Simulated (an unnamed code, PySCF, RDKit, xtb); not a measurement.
**Isomers of CH3F4OTa, a sample narrowed down**

A sample of isomers of CH3F4OTa is drawn. Aim: find which of them has the lowest free energy at 298.15 K, then its properties. The sample is small against all isomers, and the most stable one of this formula need not be in it. One structure proposed beforehand is put among the starts (marked given), to see whether the search confirms or beats it.

The funnel: GFN2-xTB relaxations, single points with a density functional, relaxations at PBE0-D4/def2-SVP, harmonic vibrations (at GFN2-xTB), and a last energy at a higher level. All values are calculated.

1 further run of the same task is left out (set aside as unsound or not needed).

### Step 1. Candidates

Isomers were drawn by moving bonds and hydrogen atoms under normal valences; this is a sample, not all of them. O–O, O–halogen and N–halogen bonds and N–N–N chains are not drawn. That gives 1 candidate.

```csv
label,SMILES,spin
c360,C[O][Ta]([F])([F])([F])[F],singlet
```

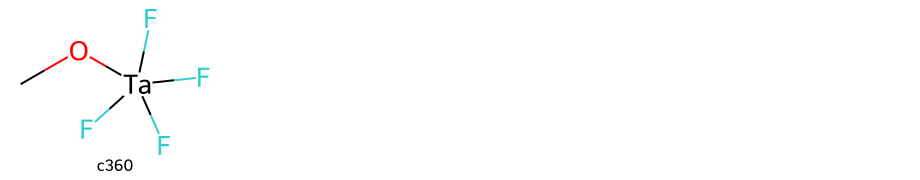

Structural formulas of the candidates.

Candidates are built by distance geometry, with a force field where one applies, in up to four conformers (letters a to d). 6 more come from a given structure, shaken or with two atoms exchanged.

### Step 2. Cheap relaxation of all starts

All 10 starts are relaxed the same way. One of them, c721 (given structure shaken), in full:

Input file start.xyz:

```xyz
10
c721
C      0.147651    -2.182795     0.010096
F     -1.902183     1.283481    -0.103151
F     -0.632484     3.404477    -1.031709
F     -1.751901     3.617673     1.585200
F      2.600891     0.900574     0.314020
O     -0.363532    -0.517051    -0.303294
Ta     0.125635     1.427105     0.055769
H      1.942357    -1.557339    -0.276451
H      0.154269    -2.141638     0.929546
H      0.740229    -2.857871    -0.295824
```

Command:

```sh
$ xtb start.xyz --gfn 2 --opt
```

What it wrote, shortened:

```text
* xtb version 6.7.1
[...]
          :  # basis functions                  37          :
[...]
          :  # electrons                        46          :
[...]
          :  Hamiltonian                  GFN2-xTB          :
[...]
          :  net charge                          0          :
          :  unpaired electrons                  0          :
[...]
   *** convergence criteria satisfied after 45 iterations ***
[...]
   *** GEOMETRY OPTIMIZATION CONVERGED AFTER 34 ITERATIONS ***
[...]
   *** convergence criteria satisfied after 3 iterations ***
[...]
         ::                     SUMMARY                     ::
         :::::::::::::::::::::::::::::::::::::::::::::::::::::
         :: total energy             -28.919566529333 Eh    ::
         :: gradient norm              0.000328580653 Eh/a0 ::
         :: HOMO-LUMO gap              5.289344402130 eV    ::
         ::.................................................::
         :: SCC energy               -29.008370074214 Eh    ::
         :: -> isotropic ES            0.112518036830 Eh    ::
         :: -> anisotropic ES         -0.001780719227 Eh    ::
         :: -> anisotropic XC          0.001087551866 Eh    ::
         :: -> dispersion             -0.005005217348 Eh    ::
         :: repulsion energy           0.088803544881 Eh    ::
         :: add. restraining           0.000000000000 Eh    ::
         :: total charge              -0.000000000000 e     ::
         :::::::::::::::::::::::::::::::::::::::::::::::::::::
[...]
        23        2.0000           -0.4778505             -13.0030 (HOMO)
        24                         -0.2834707              -7.7136 (LUMO)
[...]
     #   Z          covCN         q      C6AA      α(0)
     1   6          3.668     0.035    20.233     6.449
     2   9          0.660    -0.426    13.873     4.396
     3   9          0.659    -0.382    13.325     4.309
     4   9          0.659    -0.382    13.326     4.309
     5   9          0.660    -0.426    13.878     4.397
     6   8          1.573    -0.418    21.247     6.220
     7  73          3.405     1.728   140.004    18.410
     8   1          0.924     0.092     1.857     2.131
     9   1          0.924     0.090     1.883     2.146
    10   1          0.924     0.090     1.882     2.145
[...]
     #   Z sym  total        # sym  WBO       # sym  WBO       # sym  WBO
 ---------------------------------------------------------------------------
     1   6      3.907 --     9      0.961    10      0.961     8      0.954
                             6      0.950
     2   9      1.008 --     7      0.867
     3   9      1.084 --     7      0.946
     4   9      1.084 --     7      0.946
     5   9      1.008 --     7      0.868
     6   8      2.335 --     7      1.223     1      0.950
     7  73      4.997 --     6      1.223     3      0.946     4      0.946
                             5      0.868     2      0.867
     8   1      0.991 --     1      0.954
     9   1      0.992 --     1      0.961
    10   1      0.992 --     1      0.961
 ---------------------------------------------------------------------------
[...]
molecular dipole:
                 x           y           z       tot (Debye)
 q only:        0.496      -2.144       0.020
   full:        0.438      -1.924       0.017       5.015
molecular quadrupole (traceless):
[...]
          | TOTAL ENERGY              -28.919566529333 Eh   |
          | GRADIENT NORM               0.000328580653 Eh/α |
          | HOMO-LUMO GAP               5.289344402130 eV   |
           -------------------------------------------------
[...]
```

### Step 3. What the search left

10 of the 10 relaxations converged; 5 ended on a minimum already found. 5 distinct structures remain:

```csv
label,start,SMILES after,spin,energy (kcal/mol),note
c360c,drawn,C[O][Ta]([F])([F])([F])[F],singlet,0.0,
c721,altered,C[O][Ta]([F])([F])([F])[F],singlet,1.8,
c664,altered,[OH][CH2][Ta]([F])([F])([F])[F] ‡,singlet,25.4,
c258,altered,[CH3][F].[O][Ta]([F])([F])[F] ‡,singlet,52.9,loosely bound
c844,altered,[C][Ta]([OH])([F])[F].[FH].[FH] ‡,singlet,227.0,loosely bound
```

‡ marks the bonded skeleton alone, with all bonds drawn single: no Lewis structure was assigned that passes a check against the bond lengths.

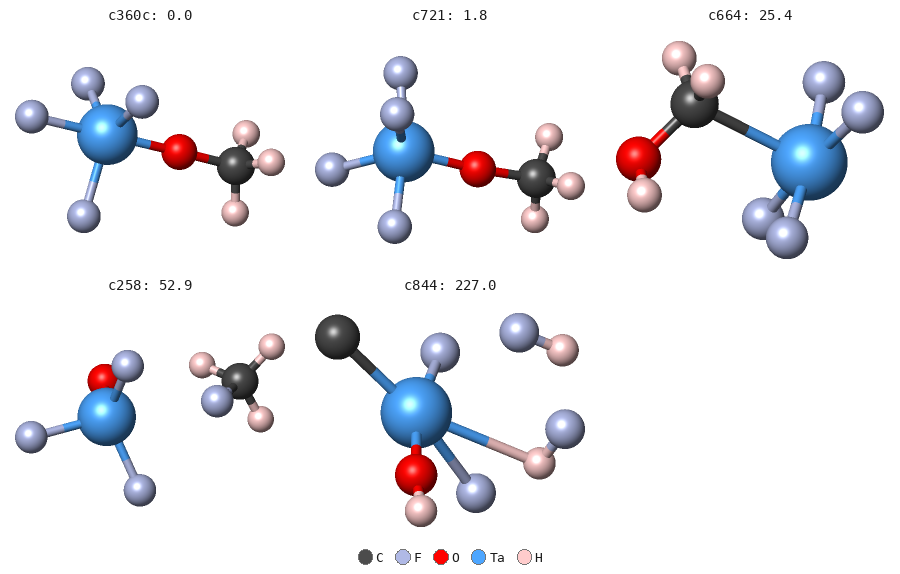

The 5 lowest minima that did not fall apart, with their GFN2-xTB energies in kcal/mol.

### Step 4. Single points on the low minima

A choice of the minima (the low ones first, few conformers of a pattern, up to a cap) and the lowest that fell apart get a single point at r2SCAN-D4/def2-SVP on the tight-binding geometry. The lowest singlets are also tried as triplets at the same geometry (label ending in t). The first, c721:

Input file input.yaml:

```yaml
crystal:
  periodic: [false, false, false]
  atoms:
    - symbol: C
      position_ang: [0.512491, -1.642674, 0.103323]
    - symbol: F
      position_ang: [-1.997294, 1.230288, -0.214203]
    - symbol: F
      position_ang: [-0.129909, 2.395832, -1.503576]
    - symbol: F
      position_ang: [-0.629631, 2.307191, 1.649311]
    - symbol: F
      position_ang: [1.534567, 1.924614, 0.364629]
    - symbol: O
      position_ang: [0.139197, -0.296761, 0.079111]
    - symbol: Ta
      position_ang: [-0.204236, 1.436476, 0.075172]
    - symbol: H
      position_ang: [1.597179, -1.711172, 0.244945]
    - symbol: H
      position_ang: [0.002567, -2.149619, 0.928984]
    - symbol: H
      position_ang: [0.236001, -2.117559, -0.843494]
basis:
  gaussian: {orbitals: def2-SVP}
output: {orbitals: {seedname: orbitals}}
scf: {lower_state_search: "off"}
hamiltonian: {xc: {name: r2SCAN}, dispersion: d4}
```

Command:

```sh
$ dft run input.yaml --threads 2 --pin off --max-ram 6090MiB --events-out events.jsonl --progress --plain --runs-dir runs
```

What it wrote, shortened:

```text
Warning: RAYON_NUM_THREADS=2 ignored (pool sized by the plan → 2); use --threads N
Functional definition: r2SCAN
  name "r2SCAN"
[...]
1371 factors; their error is unknown
[...]
mean field -15544.51809254 eV, -571.2505034481 hartree, gradient 6.3e-6 eV, S^2 0.000000; 0 other end points of the search recorded, 0 dependent functions left out
reference -15544.51811539 eV, -571.2505042876 hartree; 33, 33 occupied and 98, 98 virtual orbitals, 1371 factors
Total energy: -15544.56328869 eV, -571.2521643760 hartree
Checks for a lower state left out: stability, starts, cluster_reference, orbital_swaps, neighbouring_geometries, increment
```

Run time: 3.6 s. Hardware: 2 threads of Arm Neoverse V2, shared host; peak memory 0.17 GiB.

Relative energies in kcal/mol, each column from its lowest structure that stays in one piece:

```csv
label,SMILES,spin,GFN2-xTB,r2SCAN-D4/def2-SVP
c721,C[O][Ta]([F])([F])([F])[F],singlet,1.8,0.0
c360c,C[O][Ta]([F])([F])([F])[F],singlet,0.0,0.3
c258,[CH3][F].[O][Ta]([F])([F])[F] ‡,singlet,52.9,23.8
c664,[OH][CH2][Ta]([F])([F])([F])[F] ‡,singlet,25.4,56.5
c721t,C[O][Ta]([F])([F])([F])[F],triplet,–,165.4
c258t,[CH3][F].[O][Ta]([F])([F])[F] ‡,triplet,–,167.3
```

‡ marks the bonded skeleton alone, with all bonds drawn single: no Lewis structure was assigned that passes a check against the bond lengths.

### Step 5. Third filter: density-functional geometries

3 candidates are relaxed at PBE0-D4/def2-SVP (chosen among the lowest in one piece). The first, c721:

Input file input.yaml:

```yaml
crystal:
  periodic: [false, false, false]
  atoms:
    - {symbol: C, position_ang: [0.512491, -1.642674, 0.103323]}
    - {symbol: F, position_ang: [-1.997294, 1.230288, -0.214203]}
    - {symbol: F, position_ang: [-0.129909, 2.395832, -1.503576]}
    - {symbol: F, position_ang: [-0.629631, 2.307191, 1.649311]}
    - {symbol: F, position_ang: [1.534567, 1.924614, 0.364629]}
    - {symbol: O, position_ang: [0.139197, -0.296761, 0.079111]}
    - {symbol: Ta, position_ang: [-0.204236, 1.436476, 0.075172]}
    - {symbol: H, position_ang: [1.597179, -1.711172, 0.244945]}
    - {symbol: H, position_ang: [0.002567, -2.149619, 0.928984]}
    - {symbol: H, position_ang: [0.236001, -2.117559, -0.843494]}
basis:
  gaussian: {orbitals: def2-SVP}
hamiltonian: {xc: pbe0, dispersion: d4}
scf: {lower_state_search: "off"}
relax: {f_tol: 0.006}
```

Command:

```sh
$ dft run input.yaml --threads 2 --pin off --max-ram 6090MiB --events-out events.jsonl --progress --plain --runs-dir runs
```

What it wrote, shortened:

```text
Warning: RAYON_NUM_THREADS=2 ignored (pool sized by the plan → 2); use --threads N
[...]
Functional definition: PBE0
  name "PBE0"
[...]
1369 factors; integrals over basis functions are off by at most 3.3e-4 eV
[...]
mean field -15535.48674721 eV, -570.9186076290 hartree, gradient 3.0e-6 eV, S^2 0.000000; 0 other end points of the search recorded, 0 dependent functions left out
[...]
reference -15535.48679824 eV, -570.9186095040 hartree; 33, 33 occupied and 98, 98 virtual orbitals, 1369 factors
relax step   1: F+E_penalty+E_count = -15535.63577279 eV  Δ(F+E_penalty+E_count) = +0.000e0 eV  max|allowed force component| = 3.349e0 eV/Å  Δτ_max = 0.0000 Å  (17 SCF iters, accepted)
[...]
relax step   7: F+E_penalty+E_count = -15535.98534814 eV  Δ(F+E_penalty+E_count) = -1.353e-4 eV  max|allowed force component| = 5.370e-3 eV/Å  Δτ_max = 0.0190 Å  (21 SCF iters, accepted)
[...]
Atom 1 at    -2.069216     1.469127    -0.218668 Å, force     0.001701     0.000653     0.002486 eV/Å
Atom 2 at    -0.068537     2.173286    -1.661830 Å, force     0.002668    -0.000809     0.003592 eV/Å
Atom 3 at    -0.615273     2.077564     1.806667 Å, force    -0.000792    -0.001308    -0.002618 eV/Å
Atom 4 at     1.501533     2.231895     0.366502 Å, force    -0.004636    -0.003260    -0.002907 eV/Å
Atom 5 at     0.178349    -0.310804     0.087339 Å, force     0.002393     0.005326     0.000764 eV/Å
Atom 6 at    -0.204540     1.476917     0.076195 Å, force    -0.001106     0.000422    -0.001101 eV/Å
Atom 7 at     1.603266    -1.773792     0.246644 Å, force     0.000757     0.000612     0.000185 eV/Å
Atom 8 at    -0.010037    -2.169051     0.928144 Å, force    -0.001571     0.000232     0.002540 eV/Å
Atom 9 at     0.227754    -2.131039    -0.850551 Å, force    -0.000850     0.000272    -0.002840 eV/Å
Dipole moment:     0.214832    -0.932045     0.008382 e Å
Checks for a lower state left out: stability, starts, cluster_reference, orbital_swaps, neighbouring_geometries, increment
```

Run time: 30 s. Hardware: 2 threads of Arm Neoverse V2, shared host; peak memory 0.29 GiB.

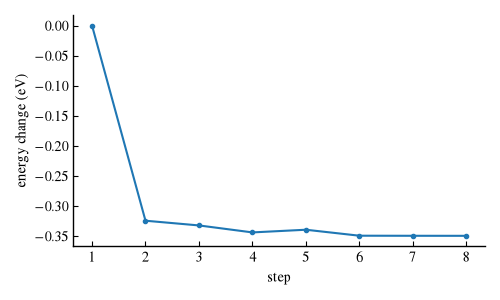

Energy along the run, all evaluated steps.

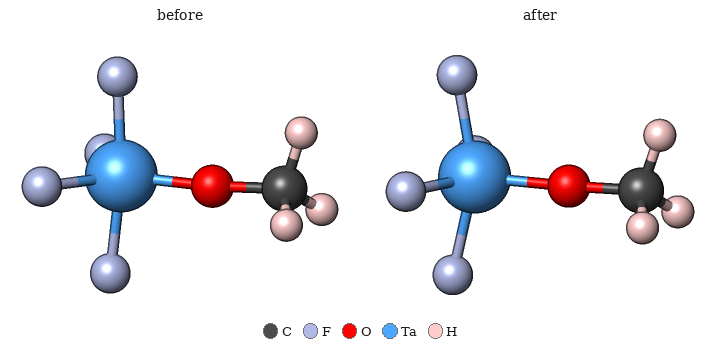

Before and after, at one scale.

After the run. Bond lengths: C1–O6 1.399 Å, F2–Ta7 1.888 Å, F3–Ta7 1.877 Å, F4–Ta7 1.877 Å, F5–Ta7 1.888 Å, O6–Ta7 1.828 Å, C1–H8 1.100 Å, C1–H9 1.100 Å, C1–H10 1.100 Å. Some angles: C1–O6–Ta7 178.0°, F2–Ta7–F3 85.9°, F2–Ta7–F4 85.9°, F2–Ta7–F5 156.7°, F2–Ta7–O6 101.8°, F3–Ta7–F4 138.6°, F3–Ta7–F5 85.9°, F3–Ta7–O6 110.7°, F4–Ta7–F5 85.9°, F4–Ta7–O6 110.7°.

### Step 6. Ranking at PBE0-D4/def2-SVP

```csv
label,spin,r2SCAN-D4/def2-SVP (kcal/mol),"PBE0-D4/def2-SVP, relaxed (kcal/mol)",time,note
c721,singlet,0.0,0.0,30 s,
c360c,singlet,0.3,0.2,36 s,
c258,singlet,23.8,27.5,68 s,rearranged to [CH3][F][Ta]([O])([F])([F])[F] ‡
```

‡ marks the bonded skeleton alone, with all bonds drawn single: no Lewis structure was assigned that passes a check against the bond lengths.

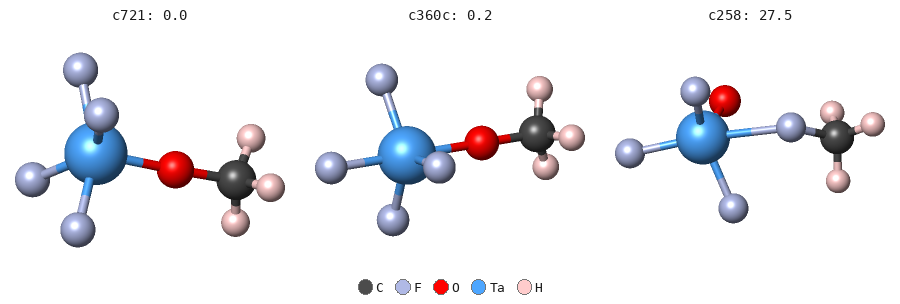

The relaxed structures, with energies at PBE0-D4/def2-SVP in kcal/mol.

### Step 7. Vibrations and thermal terms

The lowest few in one piece go on as finalists. In this search the thermal terms come from GFN2-xTB at its own nearest minimum. The first, c721:

Input file start.xyz:

```xyz
10
c721
C      0.517633    -1.667486     0.103760
F     -2.069216     1.469127    -0.218668
F     -0.068537     2.173286    -1.661830
F     -0.615273     2.077564     1.806667
F      1.501533     2.231895     0.366502
O      0.178349    -0.310804     0.087339
Ta    -0.204540     1.476917     0.076195
H      1.603266    -1.773792     0.246644
H     -0.010037    -2.169051     0.928144
H      0.227754    -2.131039    -0.850551
```

Command:

```sh
$ xtb start.xyz --gfn 2 --ohess tight
```

What it wrote, shortened:

```text
* xtb version 6.7.1
[...]
          :  # basis functions                  37          :
[...]
          :  # electrons                        46          :
[...]
          :  Hamiltonian                  GFN2-xTB          :
[...]
          :  net charge                          0          :
          :  unpaired electrons                  0          :
[...]
   *** convergence criteria satisfied after 13 iterations ***
[...]
   *** GEOMETRY OPTIMIZATION CONVERGED AFTER 11 ITERATIONS ***
[...]
   *** convergence criteria satisfied after 3 iterations ***
[...]
         ::                     SUMMARY                     ::
         :::::::::::::::::::::::::::::::::::::::::::::::::::::
         :: total energy             -28.919562653141 Eh    ::
         :: gradient norm              0.000281436344 Eh/a0 ::
         :: HOMO-LUMO gap              5.288673794304 eV    ::
         ::.................................................::
         :: SCC energy               -29.008397027129 Eh    ::
         :: -> isotropic ES            0.112551127757 Eh    ::
         :: -> anisotropic ES         -0.001762608350 Eh    ::
         :: -> anisotropic XC          0.001080708282 Eh    ::
         :: -> dispersion             -0.005003988951 Eh    ::
         :: repulsion energy           0.088834373988 Eh    ::
         :: add. restraining           0.000000000000 Eh    ::
         :: total charge               0.000000000000 e     ::
         :::::::::::::::::::::::::::::::::::::::::::::::::::::
[...]
        23        2.0000           -0.4779613             -13.0060 (HOMO)
        24                         -0.2836060              -7.7173 (LUMO)
[...]
molecular dipole:
                 x           y           z       tot (Debye)
 q only:        0.494      -2.147       0.019
   full:        0.439      -1.926       0.016       5.022
molecular quadrupole (traceless):
[...]
          | TOTAL ENERGY              -28.919562653141 Eh   |
          | TOTAL ENTHALPY            -28.861879430783 Eh   |
          | TOTAL FREE ENERGY         -28.911473124408 Eh   |
          | GRADIENT NORM               0.000281427990 Eh/α |
[...]
```

### Step 8. Zero-point energy and free-energy terms

As xtb prints them, at 298.15 K, with its own treatment of low modes:

```csv
label,SMILES,spin,lowest mode (cm⁻¹),zero-point (kcal/mol),G − E (kcal/mol)
c721,C[O][Ta]([F])([F])([F])[F],singlet,22,28.8,5.1
c360c,C[O][Ta]([F])([F])([F])[F],singlet,54,29.0,6.3
c258,[CH3][F][Ta]([O])([F])([F])[F] ‡,singlet,26,28.6,4.7
```

‡ marks the bonded skeleton alone, with all bonds drawn single: no Lewis structure was assigned that passes a check against the bond lengths.

### Step 9. Last filter: a higher level

Each finalist gets a single point at CCSD(T)/def2-SVP + MP2/def2-TZVPP - MP2/def2-SVP.

c721, CCSD(T)/def2-SVP:

Input file input.yaml:

```yaml
crystal:
  periodic: [false, false, false]
  atoms:
    - {symbol: C, position_ang: [0.517633, -1.667486, 0.103760]}
    - {symbol: F, position_ang: [-2.069216, 1.469127, -0.218668]}
    - {symbol: F, position_ang: [-0.068537, 2.173286, -1.661830]}
    - {symbol: F, position_ang: [-0.615273, 2.077564, 1.806667]}
    - {symbol: F, position_ang: [1.501533, 2.231895, 0.366502]}
    - {symbol: O, position_ang: [0.178349, -0.310804, 0.087339]}
    - {symbol: Ta, position_ang: [-0.204540, 1.476917, 0.076195]}
    - {symbol: H, position_ang: [1.603266, -1.773792, 0.246644]}
    - {symbol: H, position_ang: [-0.010037, -2.169051, 0.928144]}
    - {symbol: H, position_ang: [0.227754, -2.131039, -0.850551]}
basis:
  gaussian:
    orbitals: def2-SVP
correlation:
  method: ccsd_t
  frozen_orbitals: {F: 1, C: 1, O: 1, H: 0, Ta: 0}
magnetization:
  spin_polarized: false
  initial_magnetization: 0
```

Command:

```sh
$ dft run input.yaml --threads 2 --pin off --max-ram 6090MiB --events-out events.jsonl --progress --plain --runs-dir runs
```

What it wrote, shortened:

```text
Warning: RAYON_NUM_THREADS=2 ignored (pool sized by the plan → 2); use --threads N
Functional definition: HF
  name "HF"
[...]
1250 factors; integrals over basis functions are off by at most 1.6e-3 eV
[...]
mean field -15470.20027614 eV, -568.5193740698 hartree, gradient 2.5e-6 eV, S^2 0.000000; 0 other end points of the search recorded, 0 dependent functions left out
6 core orbitals not correlated: weight in the atoms' cores, before any rotation towards them, 1.000 or more for the frozen orbitals, at most 0.000 for the correlated occupied ones
reference -15470.20027614 eV, -568.5193740698 hartree; 27, 27 occupied and 98, 98 virtual orbitals, 1250 factors
second order -37.14089677 eV of doubles, -0.00000000 eV of singles
cycle   1  -35.89309080 eV  change     1.2e0 eV  update   2.1e-1
[...]
cycle   9  -37.21793910 eV  change    1.7e-5 eV  update   3.3e-5
perturbative correction -1.00033636 eV, -0.0367616832 hartree
Total energy: -15508.41855161 eV, -569.9238697879 hartree
```

It took 77 s on 2 threads of Arm Neoverse V2, shared host; peak memory 1.1 GiB.

### Step 10. c721 at MP2/def2-TZVPP

input.yaml, as its differences from that of step 9:

```diff
@@ -1 +1,3 @@
+basis:
+  gaussian: {orbitals: def2-TZVPP}
 crystal:
@@ -13,10 +15,2 @@
     - {symbol: H, position_ang: [0.227754, -2.131039, -0.850551]}
-basis:
-  gaussian:
-    orbitals: def2-SVP
-correlation:
-  method: ccsd_t
-  frozen_orbitals: {F: 1, C: 1, O: 1, H: 0, Ta: 0}
-magnetization:
-  spin_polarized: false
-  initial_magnetization: 0
+correlation: {method: mp2, frozen_orbitals: {F: 1, C: 1, O: 1, H: 0, Ta: 0}}
```

Command:

```sh
$ dft run input.yaml --threads 2 --pin off --max-ram 6090MiB --events-out events.jsonl --progress --plain --runs-dir runs
```

What it wrote:

```text
Warning: RAYON_NUM_THREADS=2 ignored (pool sized by the plan → 2); use --threads N
[... 2 set-up lines as earlier in the session ...]
  exchange = exact_x
  correlation = 0
1815 factors; integrals over basis functions are off by at most 1.0e-3 eV
mean field evaluation 1: about -15479.8705 eV, gradient 7.2e1 eV
mean field evaluation 2: about -15480.1148 eV, gradient 7.2e1 eV
mean field evaluation 4: about -15488.4500 eV, gradient 3.5e0 eV
mean field evaluation 8: about -15488.5271 eV, gradient 3.7e-1 eV
mean field -15488.52748947 eV, -569.1928867369 hartree, gradient 4.1e-6 eV, S^2 0.000000; 0 other end points of the search recorded, 0 dependent functions left out
6 core orbitals not correlated: weight in the atoms' cores, before any rotation towards them, 1.000 or more for the frozen orbitals, at most 0.000 for the correlated occupied ones
reference -15488.52748947 eV, -569.1928867369 hartree; 27, 27 occupied and 251, 251 virtual orbitals, 1815 factors
second order -49.36613840 eV of doubles, -0.00000000 eV of singles
Total energy: -15537.89362787 eV, -571.0070588615 hartree
```

Wall time 11 s (2 threads of Arm Neoverse V2, shared host); peak memory 0.78 GiB.

[end of part 1 of 2]
